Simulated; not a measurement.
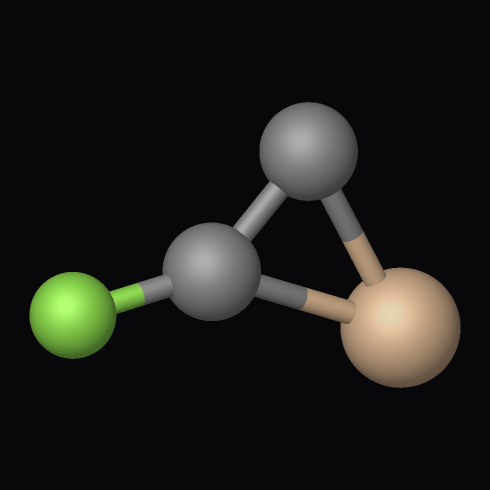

Ball-and-stick drawing of a structure. Every bond is drawn as one stick, whatever its order. Colours: fluorine green, carbon grey, silicon light orange.

Charge 0, doublet. The computed structure is the end point of a PBE0-D4/def2-TZVP optimisation. No frequency run is at hand to confirm it as a minimum.

Description:

Formula C2FSi. The point group is Cs. It is an open-shell species. All atoms lie on one plane.

The parts below concern this one geometry. Atoms keep their numbers from picture to picture.

Geometry

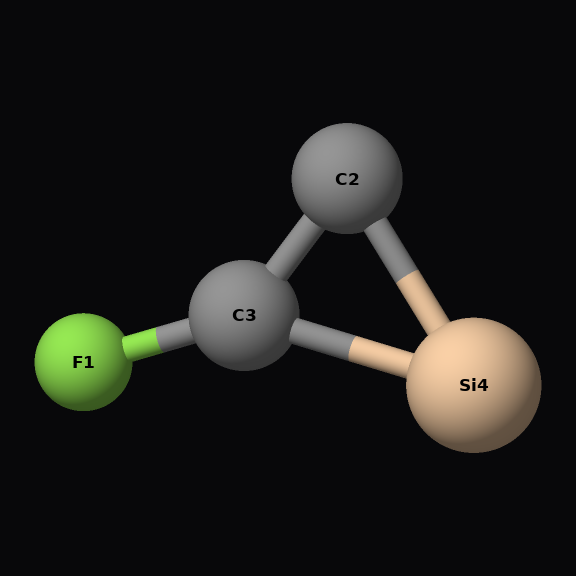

Numbered structure. No frequency run is at hand to confirm it as a minimum.

Question: What is the dihedral angle F1–C3–Si4–C2?

Answer: 180° in size, that is anti.

Electronic properties

No frequency run is at hand to confirm it as a minimum. Level of theory: UHF-CCSD(T), frozen core/def2-TZVPP.

What does the calculation give?

- ⟨S²⟩ of the determinant: 0.780
- T1 diagnostic: 0.026

Charges

The questions are on Mulliken charges. No frequency run is at hand to confirm it as a minimum. Method: UKS PBE0-D4/def2-TZVP.

List the Mulliken charges.

```tsv
atom	value (e)
F1	−0.13
C2	−0.17
C3	0.15
Si4	0.15
```

Dipole moment

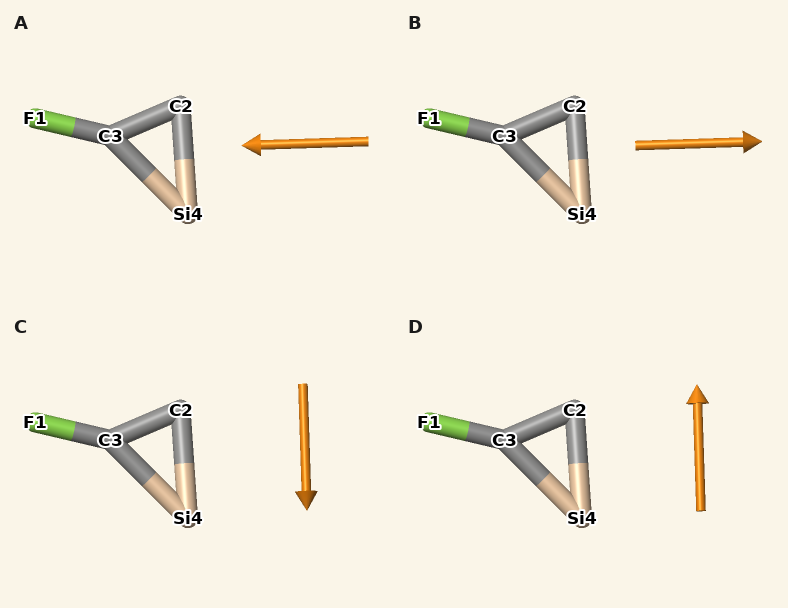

The same molecule four times, each with an arrow. No frequency run is at hand to confirm it as a minimum. Method: UKS PBE0-D4/def2-TZVP.

Question: Which arrow points along the dipole moment, from the negative to the positive end?

Answer: C. The dipole moment is 1.15 D; it points from the side of C2 to the side of Si4 (the outermost atoms at the two ends).

Mulliken values depend strongly on the basis set and can even reverse the polarity of a bond.

Wall times with 4 atoms in the input: PBE0-D4/def2-TZVP, 19 s; CCSD(T)/def2-TZVPP, 47 s. They ran on 2 threads of Arm Neoverse V2. Launch command: `dft run in.yaml --threads 2 --pin off --events-out ev --progress --plain --max-ram 4352MiB`. The times give a sense of scale, and aren't a controlled comparison. The hosts were shared, so the times are rough. The program was a development build.
